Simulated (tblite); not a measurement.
C4H6: molecular dynamics (part 1 of 2)

System: C4H6 (2-butyne), SMILES CC#CC.
Method: GFN2-xTB Langevin dynamics, gas phase (tblite 0.8.0).

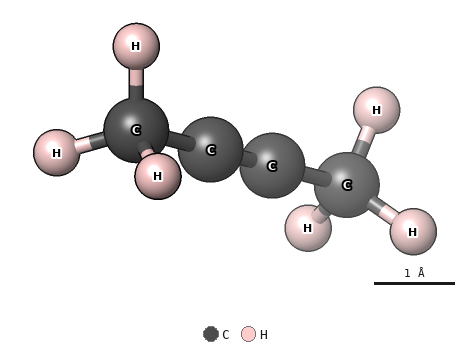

Fig. 1: The structure as given in the input (ball-and-stick view, seen at a tilt). Bond lengths as drawn: C–C 1.20 to 1.45 Å and C–H 1.09 Å.

## Input file
```
{"job": {"kind": "md", "xc": "GFN2-xTB", "basis": "xTB", "temperature": 600, "steps": 2000, "every": 50}, "charge": 0, "multiplicity": 1}
C      2.034310    -0.002374     0.234359
C      0.595798    -0.000270     0.067279
C     -0.594061     0.001099    -0.071656
C     -2.032586     0.003493    -0.238955
H      2.520201    -0.262695    -0.706045
H      2.376007     0.984361     0.547009
H      2.321625    -0.730928     0.992422
H     -2.475321    -0.821145     0.319813
H     -2.286721    -0.108696    -1.293025
H     -2.450369     0.941809     0.126271
```

The first line tells a small driver script what to run in tblite; the rest is the geometry in Å.

Command:
```bash
OMP_NUM_THREADS=1 python <driver script> task.json out
```

## Output
```
t/fs     T/K      E/eV
    0.0   508.5   -314.49657
   25.0   226.5   -313.88515
   50.0   433.3   -314.10525
   75.0   595.2   -314.12998
  100.0   667.4   -314.07037
  125.0   306.1   -313.79530
  150.0   402.3   -313.75351
  175.0   413.9   -314.04529
  200.0   400.4   -313.94705
  225.0   550.2   -313.88426
  250.0   504.0   -313.93047
  275.0   551.2   -314.14166
  300.0   388.0   -314.05984
  325.0   341.3   -314.08454
  350.0   449.4   -314.20042
  375.0   293.7   -314.08885
  400.0   469.7   -314.25300
  425.0   592.7   -314.10882
  450.0   516.9   -313.91683
  475.0   450.6   -313.65101
  500.0   539.0   -313.92728
  525.0   390.1   -313.90487
  550.0   343.3   -313.93964
  575.0   421.1   -314.05925
  600.0   407.2   -313.93561
  625.0   413.9   -313.85552
  650.0   557.1   -313.98023
  675.0   628.1   -313.81879
  700.0   588.9   -313.91949
  725.0   427.4   -313.77381
  750.0   600.5   -313.99514
  775.0   762.8   -314.27979
  800.0   474.8   -314.00096
  825.0   674.1   -313.85644
  850.0   566.7   -313.80434
  875.0   522.3   -313.67518
  900.0   603.3   -313.91958
  925.0   588.5   -313.93505
  950.0   588.9   -314.08284
  975.0   774.9   -313.95089
 1000.0   722.5   -313.92939
```

## Trajectory as extended XYZ (Å, eV, eV/Å), 41 frames, from step=0 to step=40
```
10
Properties=species:S:1:pos:R:3:forces:R:3 step=0 time_fs=0.0 energy=-314.49657 temperature=508.5
C     2.0343   -0.0024    0.2344    0.0001  -0.0013   0.0022
C     0.5958   -0.0003    0.0673   -0.0006  -0.0004  -0.0029
C    -0.5941    0.0011   -0.0717   -0.0002   0.0023   0.0007
C    -2.0326    0.0035   -0.2390    0.0002  -0.0010  -0.0010
H     2.5202   -0.2627   -0.7060   -0.0014   0.0030  -0.0007
H     2.3760    0.9844    0.5470    0.0009   0.0011  -0.0026
H     2.3216   -0.7309    0.9924    0.0006  -0.0030   0.0033
H    -2.4753   -0.8211    0.3198   -0.0011   0.0022   0.0007
H    -2.2867   -0.1087   -1.2930    0.0001   0.0003  -0.0002
H    -2.4504    0.9418    0.1263    0.0012  -0.0032   0.0005
10
Properties=species:S:1:pos:R:3:forces:R:3 step=1 time_fs=25.0 energy=-313.88515 temperature=226.5
C     2.0019   -0.1206    0.2506   -1.6730   1.4132  -2.0763
C     0.5494    0.0434   -0.0075   -0.2002  -0.9272   0.4653
C    -0.6559    0.1354   -0.0383    0.9014  -0.7168  -0.3760
C    -2.0730   -0.1151   -0.2826    0.2948  -1.2154   0.0253
H     2.5110   -0.1417   -0.7068    0.0620  -0.7640  -0.3913
H     2.2574    0.8462    0.5580    0.8449   1.3618   1.3939
H     2.2982   -0.8960    0.8890    0.0119  -0.8671   0.7540
H    -2.3821   -0.8786    0.5398    0.1911   1.0869  -1.5652
H    -2.1765   -0.5741   -1.3670   -0.1515   0.9746   2.1857
H    -2.6081    0.8212   -0.1152   -0.2815  -0.3460  -0.4155
10
Properties=species:S:1:pos:R:3:forces:R:3 step=2 time_fs=50.0 energy=-314.10525 temperature=433.3
C     1.8984   -0.1505    0.2976   -0.1592  -1.0838  -1.9896
C     0.4887    0.0140    0.0456   -1.0434  -0.1124   0.1986
C    -0.7000    0.0812   -0.1365    0.9128  -0.5402  -0.0937
C    -2.1200   -0.1563   -0.2991    0.9951  -1.7453  -2.0678
H     2.3728   -0.0486   -0.6928    0.1932   0.0298   0.1729
H     2.2816    0.6123    0.9056    0.5285   0.5949   1.1455
H     2.0888   -1.1990    0.5947   -0.0122   0.7162   0.3799
H    -2.3572   -0.9013    0.4461   -0.5045  -0.1503   0.0827
H    -2.3412   -0.6061   -1.3777    0.3625   0.9794   2.0678
H    -2.6029    0.7498   -0.1453   -1.2729   1.3116   0.1037
10
Properties=species:S:1:pos:R:3:forces:R:3 step=3 time_fs=75.0 energy=-314.12998 temperature=595.2
C     1.7427   -0.1026    0.2966    0.5440  -1.7935  -1.5755
C     0.3457   -0.0138   -0.0607   -0.0924   0.3863   0.4591
C    -0.8321   -0.0307   -0.2716   -0.5743  -0.1059   0.2191
C    -2.3054   -0.0518   -0.3726    2.4285   2.4803  -2.1183
H     2.3778    0.3180   -0.4995   -0.2059   0.4257   0.4308
H     2.0078    0.2743    1.2807   -0.1849  -0.1499  -0.1846
H     1.9444   -1.2182    0.1514    0.1140   1.0698   0.8758
H    -2.6314   -0.8609    0.1499   -1.2701  -1.7740   1.5039
H    -2.5356   -0.1366   -1.4392   -0.2555  -0.1195   0.1088
H    -2.6030    0.9502   -0.0538   -0.5034  -0.4192   0.2811
10
Properties=species:S:1:pos:R:3:forces:R:3 step=4 time_fs=100.0 energy=-314.07037 temperature=667.4
C     1.6643   -0.0616    0.1762    1.6489   0.8970  -0.5638
C     0.2892   -0.0663   -0.1417   -2.6221   0.0193  -0.7238
C    -0.9131   -0.0835   -0.2911    1.4620   0.2022   0.4687
C    -2.3560   -0.0423   -0.4222    0.3416   0.8156   1.2426
H     2.2799    0.7055   -0.3610   -0.9457   0.4363   0.7247
H     1.6929    0.0394    1.2548    0.6825  -0.0231   0.0873
H     2.2130   -0.8911   -0.2184   -0.1280  -1.3840   0.3583
H    -2.7379   -1.0437   -0.2148   -0.3549   0.4651   0.3596
H    -2.5672    0.2181   -1.4109   -0.4898   0.1523  -1.8058
H    -2.7800    0.8436    0.1648    0.4053  -1.5807  -0.1478
10
Properties=species:S:1:pos:R:3:forces:R:3 step=5 time_fs=125.0 energy=-313.79530 temperature=306.1
C     1.7243   -0.0164    0.0201   -2.6337   0.9137   1.6989
C     0.2182   -0.0243   -0.1296   -0.5024  -0.2573  -0.8370
C    -0.9904   -0.1180   -0.2927    3.2771   0.8949   0.1497
C    -2.4160   -0.1064   -0.4835   -0.2131  -0.7673   1.1343
H     2.1428    0.9666   -0.1466   -0.4443   0.8416   0.8299
H     1.8704   -0.4194    1.0356    0.4327   0.4192  -0.3836
H     2.3081   -0.5047   -0.6690    0.4936  -2.1991  -1.6867
H    -2.6329   -1.2209   -0.2062   -0.7406   2.1062  -0.7074
H    -2.6900    0.2511   -1.4761    0.0756  -0.7914  -0.1830
H    -2.8826    0.6784    0.1729    0.2551  -1.1605  -0.0152
10
Properties=species:S:1:pos:R:3:forces:R:3 step=6 time_fs=150.0 energy=-313.75351 temperature=402.3
C     1.6418    0.0432   -0.0618   -0.5084   0.1493  -0.2329
C     0.1816   -0.0204   -0.0212    2.8128   0.3595   0.0589
C    -0.9597   -0.0894   -0.3164    0.7539   0.0960  -0.5997
C    -2.3387   -0.1786   -0.4683   -1.7077  -0.3067   0.5408
H     2.0481    1.0373   -0.0141   -0.1717   0.6952   0.9517
H     2.0718   -0.6216    0.6684    0.2409  -0.0686   0.1492
H     1.9556   -0.1887   -1.0600    0.1211  -0.9964  -0.6615
H    -2.5273   -1.2912   -0.1562   -0.8106   2.1286  -1.0188
H    -2.6765    0.2930   -1.4246    0.1254  -1.4367   0.3266
H    -2.6731    0.5826    0.2453   -0.8557  -0.6202   0.4857
10
Properties=species:S:1:pos:R:3:forces:R:3 step=7 time_fs=175.0 energy=-314.04529 temperature=413.9
C     1.7316    0.0261    0.0352   -1.5982   2.1705  -2.1033
C     0.2192   -0.0178   -0.0030    3.9747  -0.1952   0.5568
C    -0.9284   -0.0997   -0.2689   -1.8854  -0.1311   0.0182
C    -2.3630   -0.2812   -0.4711    1.1833   1.7642  -0.3288
H     2.0265    1.1097    0.1949   -0.1978  -1.2616   0.4777
H     2.2398   -0.6780    0.6461   -0.0581  -0.2642   0.6171
H     2.0375   -0.1157   -1.0333   -0.1053  -0.3022   0.7067
H    -2.5179   -1.3201   -0.2966   -0.8553  -0.4039  -0.1138
H    -2.5203    0.1171   -1.4746   -0.3623  -0.7950  -0.3403
H    -2.9146    0.4389    0.1362   -0.0957  -0.5814   0.5097
10
Properties=species:S:1:pos:R:3:forces:R:3 step=8 time_fs=200.0 energy=-313.94705 temperature=400.4
C     1.6655    0.0155    0.1572    0.5398   0.1183  -0.7032
C     0.2330    0.0924   -0.1226   -0.8445  -1.2094   0.9343
C    -0.9354   -0.2424    0.0042    1.2452   0.8010  -0.9664
C    -2.3114   -0.3757   -0.4894    0.3118   2.9716   2.7034
H     2.0062    0.9358    0.6860   -0.1445  -0.9260  -0.0991
H     1.9236   -0.9503    0.6526   -0.2875   0.9614   0.1435
H     2.2316   -0.0403   -0.8056   -0.4693   0.2704   0.4767
H    -2.5272   -1.3761   -0.5166   -0.9361  -2.2322   0.0123
H    -2.2890    0.0558   -1.4484   -0.4536   0.4975  -1.1874
H    -3.0209    0.2382    0.2182    1.0386  -1.2525  -1.3141
10
Properties=species:S:1:pos:R:3:forces:R:3 step=9 time_fs=225.0 energy=-313.88426 temperature=550.2
C     1.7027    0.1761    0.1787    2.1127   0.1067   0.5443
C     0.3350   -0.0019    0.0640   -7.5331  -1.3526  -0.6774
C    -0.8908   -0.2818    0.0850    5.7647   1.5994  -0.8051
C    -2.2256   -0.4832   -0.4324    0.5054  -0.7837   1.5597
H     1.9076    1.0715    0.7597    0.3268  -0.1301   0.4120
H     2.0842   -0.7492    0.5853    0.5378  -0.0951   0.8434
H     2.2689    0.2677   -0.7357   -0.3240   0.2706  -0.7830
H    -2.3175   -1.5617   -0.4786   -0.5989  -0.3937   0.1981
H    -2.2872   -0.1602   -1.4417   -0.3704   0.8548  -0.5512
H    -2.8861   -0.0484    0.3242   -0.4210  -0.0763  -0.7408
10
Properties=species:S:1:pos:R:3:forces:R:3 step=10 time_fs=250.0 energy=-313.93047 temperature=504.0
C     1.7673    0.4593    0.2712   -0.1240  -0.9207  -0.9204
C     0.4215   -0.1156    0.2897   -1.9761   0.4350  -1.6012
C    -0.7380   -0.2608   -0.0751   -0.3452  -0.3890   0.4788
C    -2.2053   -0.6719   -0.2911    3.0337  -2.1865  -0.3978
H     1.7468    1.3546    0.8547    0.3597   0.3552   0.4734
H     2.4546   -0.3095    0.6072    0.2360   0.1869   0.5241
H     2.1200    0.7016   -0.7609   -0.6209  -0.0545   0.5535
H    -2.1735   -1.8354   -0.3245   -0.0609   1.5426   0.1088
H    -2.5083   -0.4088   -1.3267   -0.1263   0.4402   1.1909
H    -2.7774   -0.4392    0.5920   -0.3761   0.5909  -0.4101
10
Properties=species:S:1:pos:R:3:forces:R:3 step=11 time_fs=275.0 energy=-314.14166 temperature=551.2
C     1.7106    0.6309    0.4359    1.1125  -0.2198  -0.4820
C     0.4552    0.0231    0.1447    2.0091   0.7669   0.1080
C    -0.6310   -0.2682   -0.1956   -2.9346  -1.6134  -0.2066
C    -1.9419   -0.9118   -0.1788    1.0596  -0.0317   1.2162
H     1.4849    1.3028    1.2567    0.6258   0.2767   0.0956
H     2.3979   -0.1926    0.7369   -0.1834   0.7775  -0.0270
H     2.1470    1.1599   -0.4570   -0.4197  -0.3787   0.9427
H    -1.8895   -1.9659    0.0641    0.4443  -0.3782  -0.0680
H    -2.3643   -0.8278   -1.1260   -1.1690   0.4053  -1.2922
H    -2.4791   -0.4839    0.6595   -0.5446   0.3954  -0.2866
10
Properties=species:S:1:pos:R:3:forces:R:3 step=12 time_fs=300.0 energy=-314.05984 temperature=388.0
C     1.7960    0.5972    0.5264   -0.6281   0.4506  -0.4355
C     0.5004    0.1117    0.0131   -1.5187  -0.9903   0.2409
C    -0.6017   -0.3800   -0.1875    2.6399   0.0942   0.6627
C    -1.9125   -1.0223   -0.1438    0.6293   1.3724   0.1777
H     1.6316    0.9610    1.5740    0.2317   0.0308  -1.0272
H     2.5040   -0.2251    0.5736    0.0063  -0.1371  -0.0554
H     2.2177    1.3678   -0.1673   -0.3682  -0.3933   0.8418
H    -1.9966   -2.0757   -0.0268    0.7340  -0.9069  -0.1457
H    -2.4146   -0.7372   -1.0492   -0.7794   0.2556  -0.0661
H    -2.2759   -0.6058    0.7920   -0.9467   0.2240  -0.1932
10
Properties=species:S:1:pos:R:3:forces:R:3 step=13 time_fs=325.0 energy=-314.08454 temperature=341.3
C     1.8148    0.4690    0.4152   -0.3636  -0.0701   1.1966
C     0.4305    0.1306    0.1108    0.1113  -1.4118   0.2561
C    -0.5724   -0.5321   -0.0174    2.1355   0.8166  -0.5271
C    -1.8658   -1.0739   -0.1946   -1.4893  -0.3374   0.0291
H     1.9452    0.6901    1.5004   -0.2487   0.0094  -0.6600
H     2.5581   -0.2782    0.1753   -0.2433  -0.6357  -0.1803
H     2.0663    1.3097   -0.1597    0.4230   1.4280  -0.5860
H    -1.8879   -2.2015   -0.2107    0.1333   1.1848  -0.2212
H    -2.4036   -0.6262   -1.0897    0.5258  -0.6645   1.1085
H    -2.2907   -0.7391    0.7632   -0.9840  -0.3194  -0.4157
10
Properties=species:S:1:pos:R:3:forces:R:3 step=14 time_fs=350.0 energy=-314.20042 temperature=449.4
C     1.8169    0.4549    0.2247   -1.5210   0.2121  -0.1840
C     0.3682   -0.0103    0.2703    3.1918   0.6970  -0.4817
C    -0.6998   -0.5029    0.0856   -0.6820   0.0569  -0.2615
C    -1.9349   -1.1793   -0.1937   -0.7584  -0.6753  -0.8785
H     2.2300    0.4764    1.2141    0.0308   0.0241   0.6247
H     2.4927   -0.1715   -0.3727   -0.7037  -0.0745  -0.0283
H     1.8623    1.4841   -0.1791   -0.1653  -0.4918   0.1307
H    -1.6640   -2.2476   -0.1636   -0.3947   0.1439  -0.0555
H    -2.3448   -0.9630   -1.2314    0.6658  -0.0390   1.0993
H    -2.7541   -1.0065    0.5109    0.3367   0.1465   0.0350
10
Properties=species:S:1:pos:R:3:forces:R:3 step=15 time_fs=375.0 energy=-314.08885 temperature=293.7
C     1.6950    0.4668    0.1865   -1.2171   0.1669  -0.6418
C     0.3780   -0.2381    0.1767    4.7374   2.5675   0.2313
C    -0.7388   -0.5727    0.1227   -3.1505  -0.4230  -0.0149
C    -1.9929   -1.1922   -0.1475   -0.0636  -0.8996  -1.2759
H     2.1745    0.3505    1.1358    0.1248   0.1537   0.6351
H     2.3105   -0.0560   -0.5367    0.1818   0.1870  -0.3017
H     1.6056    1.5762   -0.0876   -0.0385  -1.6272   0.3801
H    -1.8230   -2.2342    0.0344   -0.4192  -0.8306   0.6778
H    -2.1291   -1.1893   -1.2284   -0.1287   0.3755  -0.3788
H    -2.9058   -0.8239    0.2719   -0.0264   0.3298   0.6888
10
Properties=species:S:1:pos:R:3:forces:R:3 step=16 time_fs=400.0 energy=-314.25300 temperature=469.7
C     1.6645    0.4643    0.2537   -1.1185  -0.8929  -1.4507
C     0.3198   -0.1804    0.0823    0.9556   0.4219   0.6477
C    -0.7576   -0.7093    0.0174   -0.3511  -0.1100  -0.1327
C    -2.1468   -1.1679   -0.1664    0.8429   0.1346   0.7417
H     2.1306    0.3106    1.2103   -0.2560  -0.0384   0.4249
H     2.3191   -0.0023   -0.5062   -0.1506   0.3057   0.2510
H     1.5527    1.5248    0.0182    0.1024  -0.1223   0.1763
H    -2.3683   -2.1486    0.2839    0.1661   0.7118   0.5721
H    -2.3572   -1.3467   -1.1800    0.0170   0.0061  -1.6795
H    -2.7810   -0.3318    0.1302   -0.2079  -0.4166   0.4491
10
Properties=species:S:1:pos:R:3:forces:R:3 step=17 time_fs=425.0 energy=-314.10882 temperature=592.7
C     1.6712    0.3186    0.4012   -0.0099  -2.5165  -0.2688
C     0.3773   -0.1607   -0.0763   -1.0101  -1.0429   0.3444
C    -0.7166   -0.6867   -0.0482    1.9157   0.3579  -0.2729
C    -2.0656   -1.1440   -0.1099   -1.8525   0.7337  -0.6326
H     1.8794   -0.2821    1.3199    0.2402   0.4489  -0.6876
H     2.4916    0.2508   -0.3234   -0.3313  -0.2056   0.1684
H     1.5081    1.2943    0.6577   -0.0208   2.6043   0.7731
H    -2.3733   -1.6928    0.7906    0.2439   0.2390  -0.2086
H    -2.3987   -1.7315   -0.9949    0.7832   0.1607   0.4446
H    -2.6598   -0.1915   -0.1954    0.0418  -0.7795   0.3401
10
Properties=species:S:1:pos:R:3:forces:R:3 step=18 time_fs=450.0 energy=-313.91683 temperature=516.9
C     1.7825    0.1870    0.3865    0.1234  -1.3183   1.0171
C     0.4318   -0.1971    0.0685   -3.2664  -1.1640  -1.0895
C    -0.7241   -0.5935   -0.0954    5.3788   1.5743   0.7117
C    -2.0113   -1.0791   -0.1776   -3.9340  -1.3602  -2.2969
H     2.3202   -0.7528    0.6985   -0.1446   0.8604  -0.5513
H     2.3589    0.7940   -0.2803   -0.0168  -0.1090  -0.8318
H     1.6655    0.7645    1.2733    0.1813   0.6443   1.0278
H    -2.4662   -1.3364    0.7979    0.3867  -0.1395  -0.5453
H    -2.1815   -1.9433   -0.9858    0.8109   1.0241   1.8842
H    -2.7009   -0.3373   -0.6691    0.4807  -0.0122   0.6740
10
Properties=species:S:1:pos:R:3:forces:R:3 step=19 time_fs=475.0 energy=-313.65101 temperature=450.6
C     1.8316    0.2102    0.3582   -2.1517  -0.7955   0.1818
C     0.3695   -0.3219    0.3656    1.5634   0.9484  -0.4363
C    -0.6987   -0.5591   -0.1614    1.0930   0.6878   1.2433
C    -2.0159   -1.0863   -0.3272    0.6014  -3.4834  -0.8506
H     2.2962   -0.4966   -0.3327    0.3886   0.5397   0.0669
H     1.7185    1.2232   -0.0190    0.3250  -0.0766  -0.3853
H     2.4259    0.3053    1.2935   -0.9877  -0.5914  -0.3945
H    -2.4584   -1.4162    0.6327    0.3181   0.0405  -0.5570
H    -1.8467   -2.0110   -1.0577   -0.2855   0.9096   1.6565
H    -2.7407   -0.6142   -0.9053   -0.8647   1.8209  -0.5248
10
Properties=species:S:1:pos:R:3:forces:R:3 step=20 time_fs=500.0 energy=-313.92728 temperature=539.0
C     1.8033    0.2292    0.4381   -0.9480   0.0423  -0.3277
C     0.4142   -0.2915    0.2632    3.3773   0.9994   1.2280
C    -0.6723   -0.6994    0.0485    0.7029   0.4520   0.0484
C    -1.8889   -1.1513   -0.3974   -2.5720  -2.7852   0.4417
H     2.0513    0.3406   -0.6285    0.6261   0.3819   0.4678
H     1.8080    1.2069    0.9793   -0.0936  -0.7347  -0.5764
H     2.5480   -0.4294    0.9286   -0.8346   0.1071  -0.2813
H    -2.6100   -1.2720    0.4354    0.2051   0.0534  -0.3773
H    -1.8069   -2.1104   -0.9195    0.4165  -0.7449   0.6153
H    -2.3387   -0.6624   -1.1880   -0.8798   2.2287  -1.2386
```

The tblite run behind this (10 atoms in its input) needed 3.6 s of wall time on one thread of Arm Neoverse V2, with a peak memory of 0.18 GiB. The host was shared with other jobs.
